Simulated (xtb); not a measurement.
**C2H6BNO (SMILES CC1OB1N) at GFN2-xTB**

Wanted: a structure relaxation of C2H6BNO. 

Program for the calculation: xtb 6.7.1 later snapshot.

3 further runs of the same task are left out: 3 set aside as unsound or not needed.

### 1 The system as given

C2H6BNO: 11 atoms, total charge 0, spin state singlet. As SMILES, `CC1OB1N`. All atoms were displaced at random from a relaxed shape. The run starts from this shape.

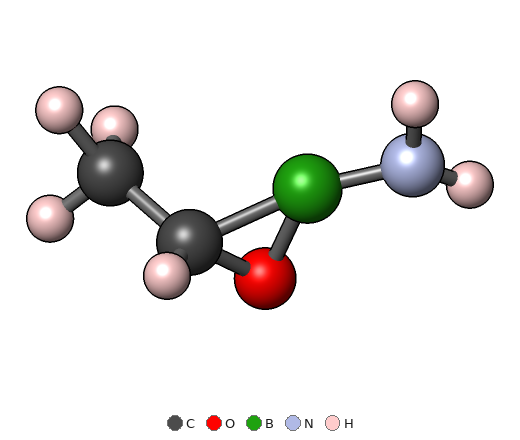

Viewed from a chosen angle; carbon dark grey, oxygen red, boron green, nitrogen light blue, hydrogen pink.

### 2 A geometry optimisation at GFN2-xTB

mol.xyz reads:

```xyz
11

C     -1.44693000    -0.29992000     0.64204000
C     -0.06933000     0.11781000     0.94676000
O      0.82363000    -0.89821000     0.58858000
B      0.79247000     0.20148000    -0.41888000
N      1.74398000     0.35701000    -1.35478000
H     -2.31727000     0.40858000     0.47471000
H     -1.80985000    -0.97101000    -0.01221000
H     -1.82488000    -0.79780000     1.43129000
H      0.03981000     0.84254000     1.62827000
H      2.39049000    -0.24444000    -1.67045000
H      1.47366000     1.25930000    -1.82192000
```

Launch:

```sh
$ xtb mol.xyz --opt sloppy > xtb.out
```

What it wrote:

```text
* xtb version 6.7.1
[...]
          :  # basis functions                  26          :
[...]
          :  # electrons                        28          :
[...]
          :  Hamiltonian                  GFN2-xTB          :
[...]
          :  net charge                          0          :
          :  unpaired electrons                  0          :
[...]
   *** convergence criteria satisfied after 12 iterations ***
[...]
   *** GEOMETRY OPTIMIZATION CONVERGED AFTER 8 ITERATIONS ***
[...]
   *** convergence criteria satisfied after 3 iterations ***
[...]
         ::                     SUMMARY                     ::
         :::::::::::::::::::::::::::::::::::::::::::::::::::::
         :: total energy             -15.576763364997 Eh    ::
         :: gradient norm              0.003961548887 Eh/a0 ::
         :: HOMO-LUMO gap              6.406293120478 eV    ::
         ::.................................................::
         :: SCC energy               -15.762947738711 Eh    ::
         :: -> isotropic ES            0.062134409845 Eh    ::
         :: -> anisotropic ES          0.001419530135 Eh    ::
         :: -> anisotropic XC          0.003498305585 Eh    ::
         :: -> dispersion             -0.004603112714 Eh    ::
         :: repulsion energy           0.186184373715 Eh    ::
         :: add. restraining           0.000000000000 Eh    ::
         :: total charge              -0.000000000000 e     ::
         :::::::::::::::::::::::::::::::::::::::::::::::::::::
[...]
        14        2.0000           -0.3759527             -10.2302 (HOMO)
        15                         -0.1405257              -3.8239 (LUMO)
[...]
     #   Z          covCN         q      C6AA      α(0)
     1   6          3.751    -0.109    22.654     6.788
     2   6          3.647     0.004    20.838     6.560
     3   8          1.629    -0.387    20.619     6.129
     4   5          2.533     0.357    17.421     7.205
     5   7          2.561    -0.342    28.815     7.972
     6   1          0.925     0.035     2.523     2.484
     7   1          0.925     0.038     2.479     2.462
     8   1          0.925     0.044     2.396     2.421
     9   1          0.925     0.014     2.827     2.629
    10   1          0.860     0.177     1.232     1.739
    11   1          0.861     0.170     1.275     1.769
[...]
     #   Z sym  total        # sym  WBO       # sym  WBO       # sym  WBO
 ---------------------------------------------------------------------------
     1   6      3.997 --     2      1.017     7      0.987     6      0.983
                             8      0.982
     2   6      3.839 --     1      1.017     9      0.970     4      0.930
                             3      0.886
     3   8      2.176 --     4      1.163     2      0.886
     4   5      3.438 --     5      1.319     3      1.163     2      0.930
     5   7      3.310 --     4      1.319    11      0.957    10      0.949
     6   1      0.999 --     1      0.983
     7   1      0.999 --     1      0.987
     8   1      0.998 --     1      0.982
     9   1      1.000 --     2      0.970
    10   1      0.968 --     5      0.949
    11   1      0.971 --     5      0.957
[...]
molecular dipole:
                 x           y           z       tot (Debye)
 q only:        0.098       0.742      -0.926
   full:        0.168       0.649      -0.921       2.895
molecular quadrupole (traceless):
[...]
          | TOTAL ENERGY              -15.576763364997 Eh   |
          | GRADIENT NORM               0.003961548887 Eh/α |
          | HOMO-LUMO GAP               6.406293120478 eV   |
           -------------------------------------------------
[...]
```

Standard error:

```text
normal termination of xtb
```

It also wrote xtbopt.xyz:

```text
11
 energy: -15.576763364997 gnorm: 0.003961548887 xtb: 6.7.1
C           -1.57652639813275       -0.30991240699137        0.66562077276512
C           -0.14910826768371        0.16895648200592        0.80189447191849
O            0.87104105392978       -0.88527913767080        0.69500450680835
B            0.91646094222167        0.05361699346319       -0.26613470655785
N            1.64179420013554        0.40203061733957       -1.38573297753103
H           -2.23284597926147        0.54411554698034        0.50932400565046
H           -1.67409279898307       -0.98238807882265       -0.18489175914714
H           -1.89481394536633       -0.83531548508713        1.56170734096395
H            0.01985218089709        0.76588975725496        1.69656279276689
H            2.41388403838904       -0.15464477742307       -1.70718086767707
H            1.46013497385423        1.20827048895104       -1.95276357996019
```

It took 0.042 s on 1 thread of Arm Neoverse V2, shared host.

The path in brief:

```csv
step,energy from the first frame kept (eV)
0,0.0000
1,-1.7656
2,-2.4219
3,-2.5131
4,-2.5382
5,-2.5471
6,-2.5506
7,-2.5527
```

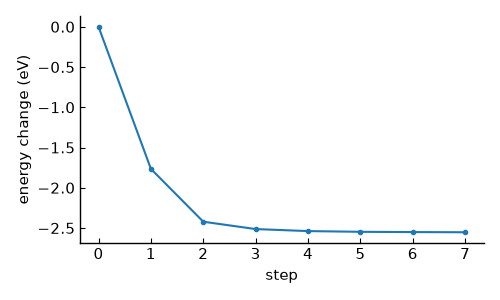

Energy along the run.

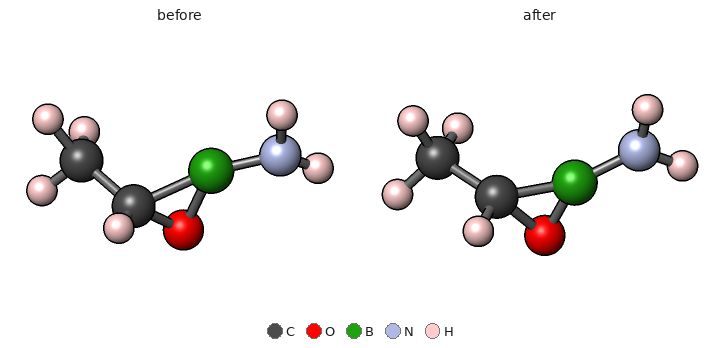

Before and after, at one scale.

After the run. Bond lengths: C1–C2 1.512 Å, C2–O3 1.471 Å, C2–B4 1.513 Å, O3–B4 1.344 Å, B4–N5 1.379 Å, C1–H6 1.088 Å, C1–H7 1.089 Å, C1–H8 1.086 Å, C2–H9 1.089 Å, N5–H10 1.005 Å, N5–H11 1.002 Å. Some angles: C1–C2–O3 114.9°, C1–C2–B4 125.3°, O3–C2–B4 53.5°, C2–O3–B4 64.8°, C2–B4–O3 61.6°, C2–B4–N5 157.6°, O3–B4–N5 140.8°, C1–C2–H9 113.2°, O3–C2–H9 110.2°, B4–C2–H9 120.8°.

### 3 Summary of results

At GFN2-xTB:

| quantity | value |
| --- | --- |
| total energy at the end | -15.57676 Eh |
| dipole moment | 2.90 D |
| HOMO energy | -10.23 eV |
| LUMO energy | -3.82 eV |
| HOMO–LUMO gap | 6.41 eV |
| dispersion energy | -12.09 kJ/mol |
| mean polarisability (D4 model) | 48.2 bohr³ |

What this shows: At the final geometry: Bond lengths: C1–C2 1.512 Å, C2–O3 1.471 Å, C2–B4 1.513 Å, O3–B4 1.344 Å, B4–N5 1.379 Å, C1–H6 1.088 Å, C1–H7 1.089 Å, C1–H8 1.086 Å, C2–H9 1.089 Å, N5–H10 1.005 Å, N5–H11 1.002 Å. Some angles: C1–C2–O3 114.9°, C1–C2–B4 125.3°, O3–C2–B4 53.5°, C2–O3–B4 64.8°, C2–B4–O3 61.6°, C2–B4–N5 157.6°, O3–B4–N5 140.8°, C1–C2–H9 113.2°, O3–C2–H9 110.2°, B4–C2–H9 120.8°. The optimisation took 8 steps and changed the energy by -2.553 eV.
